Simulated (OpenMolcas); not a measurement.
**Run report: CH₅FOSn, excited-state calculation (part 1 of 3)**

The run: excited-state calculation of CH₅FOSn, SMILES [CH3][SnH]([OH])[F]. Method and program: NEVPT2/ANO-RCC-VDZ, DKH2 (OpenMolcas 26.06).

The geometry comes from this level: PBE0-D4/def2-TZVP.

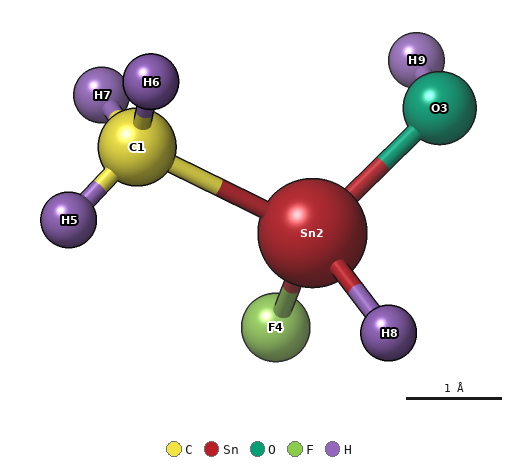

*The input geometry (ball-and-stick view, seen at a tilt; atoms are numbered from 1 in the order of the input). Sticks mark near contacts.*

Bond lengths as drawn: C–H 1.09 Å, C–Sn 2.12 Å, F–Sn 1.93 Å, H–O 0.96 Å, H–Sn 1.70 Å and O–Sn 1.95 Å.

Input
```
* CH5FOSn NEVPT2

&GATEWAY
 Coord=struct.xyz
 Basis=ANO-RCC-VDZ
 Group=NoSym

&SEWARD

&RASSCF
 FileOrb=$CurrDir/step2.RasOrb
 Spin=1
 Nactel=2 0 0
 Inactive=38
 Ras2=2
 CIRoot=3 3 1
 OrbListing=Nothing
 OrbAppear=Compact

&CASPT2
 SC-NEVPT2
 Multistate=all
```

File struct.xyz
```
9

C     -0.348000     1.320900    -0.172600
Sn    -0.271200    -0.757400     0.237600
O      1.527400    -1.346400     0.725000
F     -0.613200    -1.596000    -1.464600
H     -1.361700     1.603400    -0.455800
H     -0.043600     1.885400     0.708500
H      0.329800     1.539100    -0.997600
H     -1.308700    -1.477000     1.371800
H      2.177700    -1.218400     0.030600
```

Run on 1 thread of Intel Xeon @ 2.50GHz (Skylake/Cascade Lake), 160 GiB of memory available, shared host.

Launch command:
```bash
export MOLCAS_MEM=1860
pymolcas step8.inp > step8.log
```

The program's output
```
--- Start Module: gateway ---

                                              &GATEWAY

                       available to each process: 1.9 GB of memory, 1 thread

++    Symmetry information:
      ---------------------

                    Character Table for C1

                             E
                    a        1  x, y, xy, Rz, z, xz, Ry, yz, Rx, I
--

++    Basis set information:
      ----------------------

      Basis set label: C.ANO-RCC...3S2P.

      Electronic valence basis set:
      ------------------
      Associated Effective Charge   6.000000 au
      Associated Actual Charge      6.000000 au
      Nuclear Model: Point charge

      Shell  nPrim  nBasis  Cartesian Spherical Contaminant
         s      14       3        X
         p       9       2        X

      Basis set label: SN.ANO-RCC...6S5P2D.

      Electronic valence basis set:
      ------------------
      Associated Effective Charge  50.000000 au
      Associated Actual Charge     50.000000 au
      Nuclear Model: Point charge

      Shell  nPrim  nBasis  Cartesian Spherical Contaminant
         s      22       6        X
         p      19       5        X
         d      13       2                 X

      Basis set label: O.ANO-RCC...3S2P.

      Electronic valence basis set:
      ------------------
      Associated Effective Charge   8.000000 au
      Associated Actual Charge      8.000000 au
      Nuclear Model: Point charge

      Shell  nPrim  nBasis  Cartesian Spherical Contaminant
         s      14       3        X
         p       9       2        X

      Basis set label: F.ANO-RCC...3S2P.

      Electronic valence basis set:
      ------------------
      Associated Effective Charge   9.000000 au
      Associated Actual Charge      9.000000 au
      Nuclear Model: Point charge

      Shell  nPrim  nBasis  Cartesian Spherical Contaminant
         s      14       3        X
         p       9       2        X

      Basis set label: H.ANO-RCC...2S.

      Electronic valence basis set:
      ------------------
      Associated Effective Charge   1.000000 au
      Associated Actual Charge      1.000000 au
      Nuclear Model: Point charge

      Shell  nPrim  nBasis  Cartesian Spherical Contaminant
         s       8       2        X
--

++    Molecular structure info:
      -------------------------

                    ************************************************
                    **** Cartesian Coordinates / bohr, angstrom ****
                    ************************************************

     Center  Label                x              y              z                     x              y              z
        1      C1              -0.657625       2.496139      -0.326167             -0.348000       1.320900      -0.172600
        2      SN2             -0.512494      -1.431279       0.448999             -0.271200      -0.757400       0.237600
        3      O3               2.886368      -2.544327       1.370051              1.527400      -1.346400       0.725000
        4      F4              -1.158780      -3.016003      -2.767693             -0.613200      -1.596000      -1.464600
        5      H5              -2.573240       3.029987      -0.861337             -1.361700       1.603400      -0.455800
        6      H6              -0.082392       3.562890       1.338871             -0.043600       1.885400       0.708500
        7      H7               0.623232       2.908477      -1.885191              0.329800       1.539100      -0.997600
        8      H8              -2.473085      -2.791125       2.592326             -1.308700      -1.477000       1.371800
        9      H9               4.115257      -2.302442       0.057826              2.177700      -1.218400       0.030600

                    ***************************************
                    *    InterNuclear Distances / bohr    *
                    ***************************************

               1 C1            2 SN2           3 O3            4 F4            5 H5            6 H6
    1 C1       0.000000
    2 SN2      4.005815        0.000000
    3 O3       6.390879        3.693166        0.000000
    4 F4       6.049456        3.643644        5.805741        0.000000
    5 H5       2.059365        5.085916        8.115380        6.495297        0.000000
    6 H6       2.059417        5.091029        6.790626        7.829707        3.365891        0.000000
    7 H7       2.059411        5.056856        6.741770        6.249307        3.358641        3.364630
    8 H8       6.306240        3.207328        5.502599        5.523384        6.769281        6.903627
    9 H9       6.778955        4.725253        1.814005        6.025627        8.603235        7.325534

               7 H7            8 H8            9 H9
    7 H7       0.000000
    8 H8       7.881675        0.000000
    9 H9       6.566828        7.075927        0.000000

                    *******************************************
                    *    InterNuclear Distances / angstrom    *
                    *******************************************

               1 C1            2 SN2           3 O3            4 F4            5 H5            6 H6
    1 C1       0.000000
    2 SN2      2.119786        0.000000
    3 O3       3.381908        1.954339        0.000000
    4 F4       3.201234        1.928134        3.072266        0.000000
    5 H5       1.089769        2.691351        4.294474        3.437163        0.000000
    6 H6       1.089797        2.694056        3.593445        4.143302        1.781153        0.000000
    7 H7       1.089793        2.675973        3.567591        3.306991        1.777317        1.780485
    8 H8       3.337119        1.697245        2.911850        2.922849        3.582149        3.653242
    9 H9       3.587268        2.500496        0.959930        3.188625        4.552636        3.876506

               7 H7            8 H8            9 H9
    7 H7       0.000000
    8 H8       4.170803        0.000000
    9 H9       3.475016        3.744419        0.000000

                    **************************************
                    *    Valence Bond Angles / degree    *
                    **************************************
                          Atom centers                 Phi
                      5 H5       1 C1       6 H6       109.61
                      5 H5       1 C1       7 H7       109.26
                      6 H6       1 C1       7 H7       109.55
--

            Nuclear Potential Energy            419.99883556 au

--- Stop Module: gateway /rc=_RC_ALL_IS_WELL_ ---

--- Start Module: seward ---

                                              &SEWARD

                       available to each process: 1.9 GB of memory, 1 thread

               SEWARD will generate:
                  Multipole Moment integrals up to order  2
                  Kinetic Energy integrals
                  Nuclear Attraction integrals (point charge)
                  One-Electron Hamiltonian integrals
                  Velocity integrals
                  Relativistic Douglas-Kroll-Hess integrals:
                    - Parametrization         : EXP
                    - DKH order of Hamiltonian: 2
                    - DKH order of Properties : 0
                         - multipole moment operators
                         - electric potential operators
                         - contact operators
                  Orbital angular momentum around ( -0.2651  -1.3680   0.1193 )
                  Velocity quadrupole around ( -0.2651  -1.3680   0.1193 )
                  Atomic mean-field integrals
                  Two-Electron Repulsion integrals

                   Integrals are discarded if absolute value <: 1.00E-14
                   Integral cutoff threshold is set to       <: 1.00E-16

            Nuclear Potential Energy            419.99883556 au

      Basis set specifications :
      Symmetry species         a
      Basis functions           68

--- Stop Module: seward /rc=_RC_ALL_IS_WELL_ ---
--- Module seward spent 11 seconds ---

--- Start Module: rasscf ---

                                              &RASSCF

                       available to each process: 1.9 GB of memory, 1 thread

      Header of the ONEINT file:
      --------------------------

      OrdInt status: non-squared

      Cartesian coordinates in angstrom:
      -----------------------------------------------------
      No.  Label        X            Y            Z
      -----------------------------------------------------
       1   C1        -0.34800000   1.32090000  -0.17260000
       2   SN2       -0.27120000  -0.75740000   0.23760000
       3   O3         1.52740000  -1.34640000   0.72500000
       4   F4        -0.61320000  -1.59600000  -1.46460000
       5   H5        -1.36170000   1.60340000  -0.45580000
       6   H6        -0.04360000   1.88540000   0.70850000
       7   H7         0.32980000   1.53910000  -0.99760000
       8   H8        -1.30870000  -1.47700000   1.37180000
       9   H9         2.17770000  -1.21840000   0.03060000
      -----------------------------------------------------
      Nuclear repulsion energy =  419.99883556

++    Wave function specifications:
      -----------------------------

      Number of closed shell electrons          76
      Number of electrons in active shells       2
      Max number of holes in RAS1 space          0
      Max nr of electrons in RAS3 space          0
      Number of inactive orbitals               38
      Number of active orbitals                  2
      Number of secondary orbitals              28
      Spin quantum number                      0.0
      State symmetry                             1
--

++    Orbital specifications:
      -----------------------

      Symmetry species                           1
                                                 a
      Frozen orbitals                            0
      Inactive orbitals                         38
      Active orbitals                            2
      RAS1 orbitals                              0
      RAS2 orbitals                              2
      RAS3 orbitals                              0
      Secondary orbitals                        28
      Deleted orbitals                           0
      Number of basis functions                 68
--

++    CI expansion specifications:
      ----------------------------

      Number of CSFs                             3
      Number of spin combinations                3
      Number of determinants                     4
      Number of root(s) required                 3
      Root chosen for geometry opt.              3
      CI roots used                              1     2     3
      weights                                0.333 0.333 0.333
      highest root included in the CI            3
      max. size of the explicit Hamiltonian      3
--

++    Optimization specifications:
      ----------------------------

      RASSCF algorithm: Conventional
      Maximum number of macro iterations       200
      Maximum number of SX iterations          100
      Threshold for RASSCF energy            1.000E-08
      Threshold for max MO rotation          1.000E-01
      Threshold for max BLB element          1.000E-04
      Level shift parameter                  5.000E-01
      Make Quasi-Newton update
--

      The MO-coefficients are taken from the file:
      step2.RasOrb
      Title: RASSCF average (pseudo-natural) orbitals

      Total molecular charge    0.00

      ************************************************************************************************************************
      *                                            Wave function control section                                             *
      ************************************************************************************************************************

                                         RASSCF iterations: Energy and convergence statistics
                                         ----------------------------------------------------

          iter iter root      energy       change     param      element    value   shift minimum  type update hh:mm:ss
 Nr of preliminary CI iterations:   1
      Total energies have been shifted. Add                -6000.00 au
        1   1    3    0  -387.38554312    0.00E+00  -4.21E-06   37  49 1 -3.60E-06   0.24   0.00    SX    NO    0:00:00
        2   1    3    0  -387.38554312   -3.52E-10   3.43E-06   30  40 1  2.31E-06   0.24   0.00    SX    NO    0:00:00
        3   1    3    0  -387.38554312   -1.06E-10   2.92E-06   30  40 1  1.74E-06   0.24   0.00    SX    NO    0:00:00
        4   1    3    0  -387.38554312   -1.16E-10  -2.85E-06   38  40 1 -1.64E-06   0.24   0.00    SX    NO    0:00:00
      Convergence after  4 iterations
        5   1    3    0  -387.38554312   -2.91E-11  -2.85E-06   38  40 1 -1.42E-06   0.24   0.00    SX    NO    0:00:00
```

Cost: the OpenMolcas run behind this (9 atoms in its input) took 17 s of wall time on one thread of Intel Xeon Platinum 8259CL (Skylake/Cascade Lake). The machine was shared with other jobs.
